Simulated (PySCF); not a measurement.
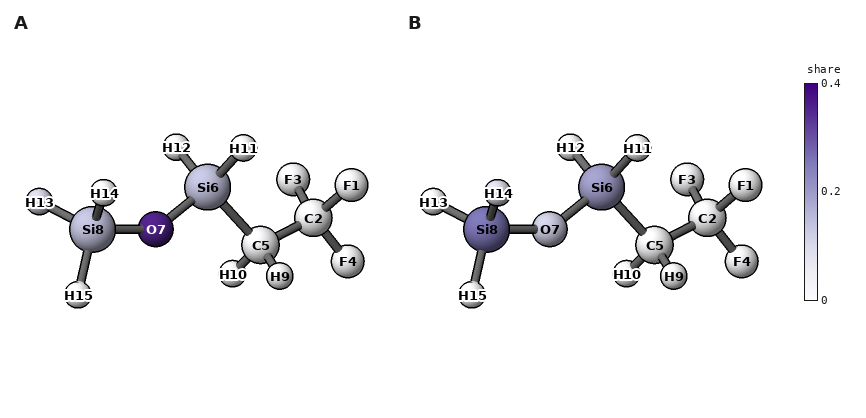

Each panel colours the atoms by their Löwdin share in one orbital (up to four of the largest shares; other atoms are shown as zero). Computed geometry: PBE0-D3(BJ)/def2-SVP optimisation. No frequency run is at hand to confirm it as a minimum. Level of theory: B3LYP/def2-SVPD in benzene (IEF-PCM) (PySCF 2.14.0).

**The panels show the HOMO, LUMO, in some order. Which is which?**

A: HOMO, −8.53 eV; O7 0.35, Si6 0.14, Si8 0.14, H13 0.09
B: LUMO, −0.44 eV; Si8 0.26, Si6 0.19, O7 0.12, H14 0.08

Run time: the TDDFT B3LYP/def2-SVPD run behind this (15 atoms in its input) took 52 s on one thread of Arm Neoverse V2, with a peak memory of 1.1 GiB. The host was shared with other jobs.
